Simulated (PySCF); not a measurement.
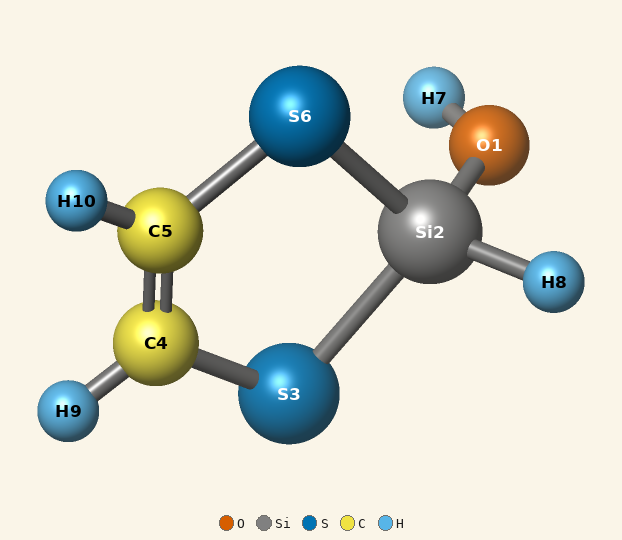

Computed geometry: GFN2-xTB optimisation. No frequency run is at hand to confirm it as a minimum. Properties computed with B3LYP/pcJ-1 indirect spin-spin coupling, non-relativistic, gas phase (PySCF 2.14.0). Isotopes: 13C, 1H, 17O, 33S, 29Si.

Give the spin–spin coupling constants of these pairs, with the number of bonds between them: Si2/S6, Si2/H8, Si2/S3, Si2/C5, Si2/C4.

| pair | bonds apart | J (Hz) |
| --- | --- | --- |
| Si2, S6 | 1 | 31.1 |
| Si2, H8 | 1 | −331.9 |
| Si2, S3 | 1 | 31.1 |
| Si2, C5 | 2 | −2.7 |
| Si2, C4 | 2 | −2.7 |

The geometry is semi-empirical. Around Si such bond lengths and angles can be off by a tenth of an ångström or more and by several degrees, and values that hang on the shape move with them.

Time and hardware: the B3LYP/pcJ-1 indirect spin-spin coupling run behind this (10 atoms in its input) took 55 s on one thread of Arm Neoverse N1, with a peak memory of 0.87 GiB. The host was shared with other jobs, which can slow a run.
